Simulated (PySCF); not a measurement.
**C2H7BrOSi2: density, localisation and related maps**

The calculation's input:

```
{"job": {"kind": "uv", "xc": "CAM-B3LYP", "basis": "def2-SVPD", "nstates": 8, "ntriplets": 3}, "charge": 0, "multiplicity": 1}
O      2.855879     0.290469    -0.575633
Si     1.598997     0.258238     0.462210
Si    -0.057552    -0.570965    -0.911721
C     -1.719045     0.238757    -0.505537
C     -2.365737     0.086179     0.634452
Br    -1.684902    -0.989800     2.044736
H      3.726644     0.575918    -0.313413
H      1.365519     1.613934     0.987546
H      1.956183    -0.564483     1.623870
H     -0.271821    -2.019408    -0.762744
H      0.099978    -0.322515    -2.353265
H     -2.192429     0.875045    -1.241245
H     -3.316101     0.529115     0.893017
```

Run with:

```sh
OMP_NUM_THREADS=1 python probes_run.py task.json out
```

Geometry: GFN2-xTB.

Level of theory: CAM-B3LYP/def2-SVPD, SCF density, gas phase (PySCF).

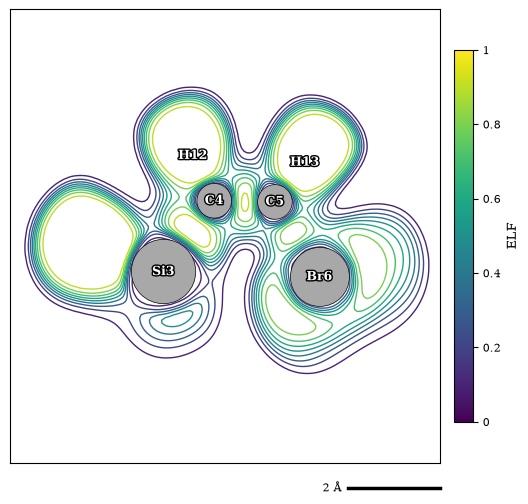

Figure 1. ELF on the plane of atoms C5, C4 and H12. Grey discs cover the atomic cores.

Q: What do the fields say about this system?

A: The section cuts through Si, C, Br and H sites.
C–C (1.32 Å): the ELF peaks at about 0.90 between the atoms; a short, multiple covalent bond.
C–Si (1.89 Å): the ELF peaks at about 1 between the atoms, as expected for localised, covalent bonding.
C–Br (1.90 Å): the ELF peaks at about 0.90 between the atoms (localised, covalent bonding).
C–H (1.08 Å): the ELF climbs to about 1 towards the hydrogen, as it does in any bond to H: an ordinary covalent bond to hydrogen.
The ELF also peaks beside Br6, away from the bonds: lone-pair regions.

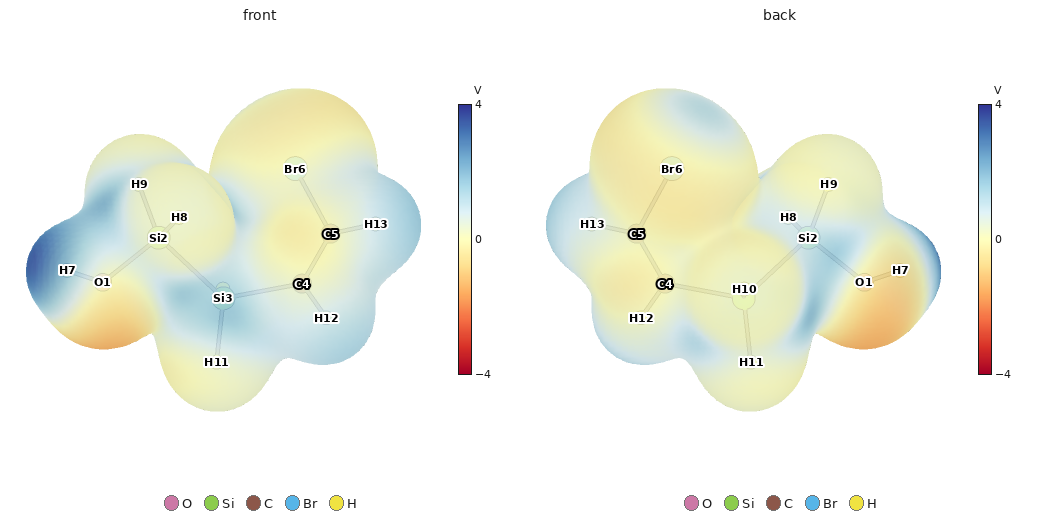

Figure 2. The electrostatic potential painted on the density surface at 0.004 e/bohr³, seen from the front and from behind; red is negative and blue positive.

Q: Describe the electrostatic potential map.

A: The most negative region (about −1.4 V, or −32 kcal/mol for a unit charge) lies over O1, the most positive (about +3.4 V, or +78 kcal/mol for a unit charge) over H7. Br6 shows a σ-hole: about +1.3 V, or +30 kcal/mol for a unit charge at the tip opposite its bond, against about −0.1 V on its flanks. O1 is a likely acceptor of a hydrogen bond.

Q: What dipole moment does the calculation give?

A: Its dipole moment is 1.30 D.

Run time: the TDDFT CAM-B3LYP/def2-SVPD run behind this (13 atoms in its input) needed 53 s (wall time) on one thread of Arm Neoverse V1, with a peak memory of 0.96 GiB. The host was shared with other jobs.
